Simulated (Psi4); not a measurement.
GeHSClF$_{2}$: energy and gradient calculation

The run: energy and gradient calculation of GeHSClF$_{2}$, SMILES [F][Ge]([F])([SH])[Cl]. Method and program: HF/def2-TZVPP, RHF (Psi4 1.11).

The geometry comes from this level: PBE0-D4/def2-TZVP.

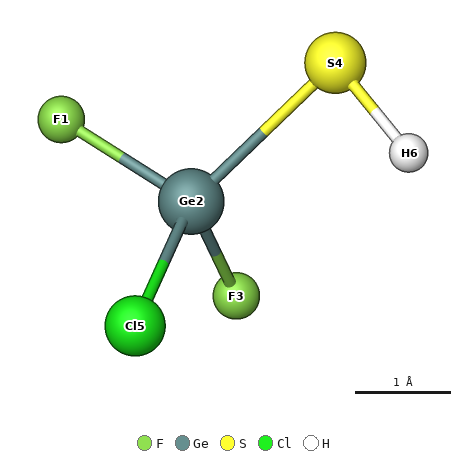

**Figure 1.** The structure as given in the input (ball-and-stick view, seen at a tilt; atoms are numbered from 1 in the order of the input). Sticks mark near contacts.

Key numbers:

| quantity | value |
| --- | --- |
| outcome | converged |
| total energy | −3132.135708 hartree |
| basis functions | 208 |
| largest force | 1.087 eV/Å |
| HOMO | −11.67 eV |
| LUMO | 2.42 eV |
| dipole moment | 2.60 D |
| hardware | 1 thread of Intel Xeon @ 2.90GHz (Ice Lake), 64 GiB of memory available, shared host |
| wall time | 16 s |
| peak memory | 0.51 GiB |

Input (calc.py):
```python
import psi4

psi4.set_memory(1600000000)
psi4.set_num_threads(1)
psi4.core.set_output_file('psi4.out', False)

mol = psi4.geometry("""
0 1
F      1.195200    -1.026500     1.349900
Ge     0.311400    -0.342500     0.054400
F     -0.328600    -1.676100    -0.811000
S     -1.234100     0.922900     0.913700
Cl     1.647500     0.628700    -1.261100
H     -1.549400     1.429400    -0.292000
units angstrom
symmetry c1
""")

psi4.set_options({
    'basis': 'def2-TZVPP',
    'reference': 'rhf',
    'scf_type': 'df',
    'guess': 'gwh',
})

result, w = psi4.gradient("scf", return_wfn=True)
print('gradient / Eh bohr^-1')
print(result.np.round(6))
print(f'energy = {w.energy():.10f} Eh')
```

Command:
```bash
python calc.py
```

What the program printed:
```
gradient() will perform analytic gradient computation.

   => Loading Basis Set <=

    Name: DEF2-TZVPP
    Role: ORBITAL
    Keyword: BASIS

         ---------------------------------------------------------
                                   SCF
                              RHF Reference
                        1 Threads,   1525 MiB Core
         ---------------------------------------------------------

  ==> Geometry <==

    Molecular point group: c1
    Full point group: C1

    Geometry (in Angstrom), charge = 0, multiplicity = 1:

       Center              X                  Y                   Z               Mass
    ------------   -----------------  -----------------  -----------------  -----------------
         F            0.883435852954    -0.894565872387     1.355020858342    18.998403162730
         GE          -0.000364147046    -0.210565872387     0.059520858342    73.921177761000
         F           -0.640364147046    -1.544165872387    -0.805879141658    18.998403162730
         S           -1.545864147046     1.054834127613     0.918820858342    31.972071174400
         CL           1.335735852954     0.760634127613    -1.255979141658    34.968852682000
         H           -1.861164147046     1.561334127613    -0.286879141658     1.007825032230

  Running in c1 symmetry.

  Rotational constants: A =      0.08640  B =      0.05758  C =      0.04880 [cm^-1]
  Rotational constants: A =   2590.26500  B =   1726.29426  C =   1462.84383 [MHz]
  Nuclear repulsion =  612.433250563326737

  Charge       = 0
  Multiplicity = 1
  Electrons    = 84
  Nalpha       = 42
  Nbeta        = 42

  ==> Algorithm <==

  SCF Algorithm Type is DF.
  DIIS enabled.
  MOM disabled.
  Fractional occupation disabled.
  Guess Type is GWH.
  Energy threshold   = 1.00e-08
  Density threshold  = 1.00e-08
  Integral threshold = 1.00e-12

  ==> Primary Basis <==

  Basis Set: DEF2-TZVPP
    Blend: DEF2-TZVPP
    Number of shells: 72
    Number of basis functions: 208
    Number of Cartesian functions: 238
    Spherical Harmonics?: true
    Max angular momentum: 3

   => Loading Basis Set <=

    Name: (DEF2-TZVPP AUX)
    Role: JKFIT
    Keyword: DF_BASIS_SCF

  ==> Integral Setup <==

  DFHelper Memory: AOs need 0.217 GiB; user supplied 1.118 GiB.
  SCF_SUBTYPE=INCORE selected. In-core MEM_DF algorithm will be used.
  Using in-core AOs.

  ==> MemDFJK: Density-Fitted J/K Matrices <==

    J tasked:                   Yes
    K tasked:                   Yes
    wK tasked:                   No
    Memory [MiB]:              1144
    Algorithm:                 Core
    Schwarz Cutoff:           1E-12
    Mask sparsity (%):       9.3750
    Fitting Condition:        1E-10

   => Auxiliary Basis Set <=

  Basis Set: (DEF2-TZVPP AUX)
    Blend: DEF2-UNIVERSAL-JKFIT
    Number of shells: 192
    Number of basis functions: 694
    Number of Cartesian functions: 887
    Spherical Harmonics?: true
    Max angular momentum: 5

  Minimum eigenvalue in the overlap matrix is 2.7897467151E-03.
  Reciprocal condition number of the overlap matrix is 5.8218609980E-04.
    Using symmetric orthogonalization.

  ==> Pre-Iterations <==

  SCF Guess: Generalized Wolfsberg-Helmholtz applied to core Hamiltonian.

   -------------------------------------------------------
    Irrep   Nso     Nmo     Nalpha   Nbeta   Ndocc  Nsocc
   -------------------------------------------------------
     A        208     208      42      42      42       0
   -------------------------------------------------------
    Total     208     208      42      42      42       0
   -------------------------------------------------------

  ==> Iterations <==

                           Total Energy        Delta E     RMS |[F,P]|

   @DF-RHF iter   1: -3083.16912527305976   -3.08317e+03   1.78981e-01 ADIIS
   @DF-RHF iter   2: -3100.73018146626600   -1.75611e+01   2.73018e-02 DIIS/ADIIS
   @DF-RHF iter   3: -3034.16000312194910    6.65702e+01   6.21123e-02 DIIS/ADIIS
   @DF-RHF iter   4: -3119.05368628086126   -8.48937e+01   1.52386e-02 DIIS/ADIIS
   @DF-RHF iter   5: -3097.21240901107103    2.18413e+01   3.49258e-02 DIIS/ADIIS
   @DF-RHF iter   6: -3131.59982362025539   -3.43874e+01   5.34043e-03 DIIS/ADIIS
   @DF-RHF iter   7: -3132.00940178803648   -4.09578e-01   2.84180e-03 DIIS/ADIIS
   @DF-RHF iter   8: -3132.10696323228103   -9.75614e-02   9.56077e-04 DIIS/ADIIS
   @DF-RHF iter   9: -3132.13457239363788   -2.76092e-02   1.93578e-04 DIIS/ADIIS
   @DF-RHF iter  10: -3132.13549950340939   -9.27110e-04   6.56318e-05 DIIS
   @DF-RHF iter  11: -3132.13567093465008   -1.71431e-04   2.38192e-05 DIIS
   @DF-RHF iter  12: -3132.13570359932964   -3.26647e-05   8.22645e-06 DIIS
   @DF-RHF iter  13: -3132.13570773110996   -4.13178e-06   1.93566e-06 DIIS
   @DF-RHF iter  14: -3132.13570798140017   -2.50290e-07   7.03990e-07 DIIS
   @DF-RHF iter  15: -3132.13570800291518   -2.15150e-08   2.74616e-07 DIIS
   @DF-RHF iter  16: -3132.13570800683965   -3.92447e-09   8.34176e-08 DIIS
   @DF-RHF iter  17: -3132.13570800720890   -3.69255e-10   2.96937e-08 DIIS
   @DF-RHF iter  18: -3132.13570800726211   -5.32054e-11   1.01277e-08 DIIS
   @DF-RHF iter  19: -3132.13570800726575   -3.63798e-12   3.88557e-09 DIIS
  Energy and wave function converged.

  ==> Post-Iterations <==

    Orbital Energies [Eh]
    ---------------------

    Doubly Occupied:

       1A   -405.353587     2A   -104.862918     3A    -92.001427
       4A    -52.253726     5A    -46.342566     6A    -46.342356
       7A    -46.342058     8A    -26.299973     9A    -26.297235
      10A    -10.591933    11A     -9.007129    12A     -8.058598
      13A     -8.057339    14A     -8.057316    15A     -7.302152
      16A     -6.688113    17A     -6.687708    18A     -6.686618
      19A     -5.279553    20A     -5.279124    21A     -5.278369
      22A     -1.772365    23A     -1.764112    24A     -1.755688
      25A     -1.752697    26A     -1.752111    27A     -1.585796
      28A     -1.561636    29A     -1.126796    30A     -1.014828
      31A     -0.784049    32A     -0.698556    33A     -0.684049
      34A     -0.682681    35A     -0.659013    36A     -0.644094
      37A     -0.595687    38A     -0.583258    39A     -0.518482
      40A     -0.502949    41A     -0.485553    42A     -0.429021

    Virtual:

      43A      0.088781    44A      0.107748    45A      0.146627
      46A      0.169082    47A      0.192899    48A      0.268968
      49A      0.295958    50A      0.306976    51A      0.317002
      52A      0.340497    53A      0.344797    54A      0.362052
      55A      0.387399    56A      0.410956    57A      0.433802
      58A      0.472600    59A      0.486231    60A      0.497891
      61A      0.515633    62A      0.541688    63A      0.548139
      64A      0.616147    65A      0.624269    66A      0.644140
      67A      0.653998    68A      0.693781    69A      0.719854
      70A      0.744109    71A      0.751473    72A      0.768268
      73A      0.805063    74A      0.809537    75A      0.876802
      76A      0.883368    77A      0.913090    78A      0.920193
      79A      0.937249    80A      0.989460    81A      1.011071
      82A      1.099328    83A      1.117431    84A      1.142856
      85A      1.195062    86A      1.205783    87A      1.221597
      88A      1.223443    89A      1.242389    90A      1.316282
      91A      1.354010    92A      1.363603    93A      1.383397
      94A      1.411809    95A      1.436686    96A      1.480076
      97A      1.581977    98A      1.609084    99A      1.731989
     100A      1.808254   101A      1.820716   102A      1.833802
     103A      1.905592   104A      1.946713   105A      2.014569
     106A      2.039988   107A      2.065658   108A      2.079705
     109A      2.098078   110A      2.135610   111A      2.153157
     112A      2.164867   113A      2.177620   114A      2.186508
     115A      2.219873   116A      2.256865   117A      2.274223
     118A      2.356412   119A      2.372434   120A      2.382776
     121A      2.389650   122A      2.415609   123A      2.441062
     124A      2.458670   125A      2.519528   126A      2.535440
     127A      2.540967   128A      2.554969   129A      2.621616
     130A      2.664920   131A      2.678239   132A      2.715550
     133A      2.761296   134A      2.781946   135A      2.809226
     136A      2.858462   137A      2.903284   138A      2.958005
     139A      3.041196   140A      3.069665   141A      3.093024
     142A      3.198646   143A      3.212068   144A      3.225448
     145A      3.555139   146A      3.569303   147A      3.761922
     148A      3.802035   149A      3.825202   150A      3.836212
     151A      3.923939   152A      3.960097   153A      4.027025
     154A      4.050165   155A      4.238165   156A      4.276846
     157A      4.323857   158A      4.453813   159A      4.549039
     160A      4.872471   161A      5.198702   162A      5.284437
     163A      5.469187   164A      6.310708   165A      7.278992
     166A      7.281814   167A      7.300636   168A      7.350885
     169A      7.377113   170A      7.379638   171A      7.389498
     172A      7.390127   173A      7.392674   174A      7.395271
     175A      7.396894   176A      7.419146   177A      7.430041
     178A      7.443147   179A      7.447001   180A      7.451202
     181A      7.486330   182A      7.493663   183A      7.765745
     184A      8.646455   185A      8.648659   186A      8.733653
     187A      8.741517   188A      8.752961   189A      8.893786
     190A      8.904223   191A      8.928888   192A      8.939924
     193A      9.140155   194A      9.153113   195A      9.177230
     196A      9.223964   197A      9.459514   198A      9.509589
     199A      9.532004   200A      9.813376   201A      9.906175
     202A     11.472166   203A     11.475427   204A     11.777147
     205A     20.526619   206A     25.828187   207A     58.726160
     208A     58.857984

    Final Occupation by Irrep:
              A
    DOCC [    42 ]
    NA   [    42 ]
    NB   [    42 ]

  @DF-RHF Final Energy: -3132.13570800726575

   => Energetics <=

    Nuclear Repulsion Energy =            612.4332505633267374
    One-Electron Energy =               -5580.2914719105156109
    Two-Electron Energy =                1835.7225133399235801
    Total Energy =                      -3132.1357080072657482

Computation Completed

Properties will be evaluated at   0.000000,   0.000000,   0.000000 [a0]

Properties computed using the SCF density matrix

 Multipole Moments:

 ------------------------------------------------------------------------------------
     Multipole            Electronic (a.u.)      Nuclear  (a.u.)        Total (a.u.)
 ------------------------------------------------------------------------------------

 L = 1.  Multiply by 2.5417464519 to convert [e a0] to [Debye]
 Dipole X            :          2.7346384           -3.2342443           -0.4996059
 Dipole Y            :         -4.1993261            5.0696944            0.8703682
 Dipole Z            :         -0.0296293           -0.1709218           -0.2005511
 Magnitude           :                                                    1.0234098

 ------------------------------------------------------------------------------------

	total time  =          9 seconds =       0.15 minutes

         ------------------------------------------------------------
                                   SCF GRAD
         ------------------------------------------------------------

  ==> Geometry <==

    Molecular point group: c1
    Full point group: C1

    Geometry (in Angstrom), charge = 0, multiplicity = 1:

       Center              X                  Y                   Z               Mass
    ------------   -----------------  -----------------  -----------------  -----------------
         F            0.883435852954    -0.894565872387     1.355020858342    18.998403162730
         GE          -0.000364147046    -0.210565872387     0.059520858342    73.921177761000
         F           -0.640364147046    -1.544165872387    -0.805879141658    18.998403162730
         S           -1.545864147046     1.054834127613     0.918820858342    31.972071174400
         CL           1.335735852954     0.760634127613    -1.255979141658    34.968852682000
         H           -1.861164147046     1.561334127613    -0.286879141658     1.007825032230

  Nuclear repulsion =  612.433250563326737

  ==> Basis Set <==

  Basis Set: DEF2-TZVPP
    Blend: DEF2-TZVPP
    Number of shells: 72
    Number of basis functions: 208
    Number of Cartesian functions: 238
    Spherical Harmonics?: true
    Max angular momentum: 3

  ==> DFJKGrad: Density-Fitted SCF Gradients <==

    Gradient:                    1
    J tasked:                  Yes
    K tasked:                  Yes
    wK tasked:                  No
    Integrals threads:           1
    Memory [MiB]:             1144
    Schwarz Cutoff:          1E-12
    Fitting Condition:       1E-10

   => Auxiliary Basis Set <=

  Basis Set: (DEF2-TZVPP AUX)
    Blend: DEF2-UNIVERSAL-JKFIT
    Number of shells: 192
    Number of basis functions: 694
    Number of Cartesian functions: 887
    Spherical Harmonics?: true
    Max angular momentum: 5

  -Total Gradient:
     Atom            X                  Y                   Z
    ------   -----------------  -----------------  -----------------
       1        0.008947503748    -0.006567601645     0.014063089846
       2       -0.004006210426     0.020194791421    -0.004770428818
       3       -0.007075615070    -0.014390895610    -0.009564139111
       4        0.000756267022    -0.002175911406     0.009918526068
       5        0.001341420255     0.001358234832    -0.001434174204
       6        0.000036634493     0.001581382418    -0.008212873768

	total time  =          4 seconds =       0.07 minutes
```

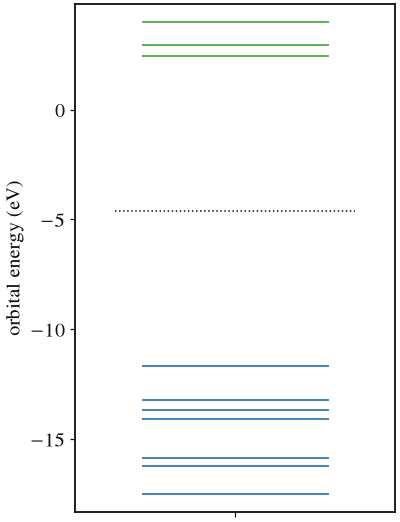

**Figure 2.** Orbital energies near the frontier; the dotted line parts filled from empty levels, and levels within 0.02 eV of each other stand side by side. Highest filled −11.67 eV, lowest empty 2.42 eV, 14.09 eV apart.
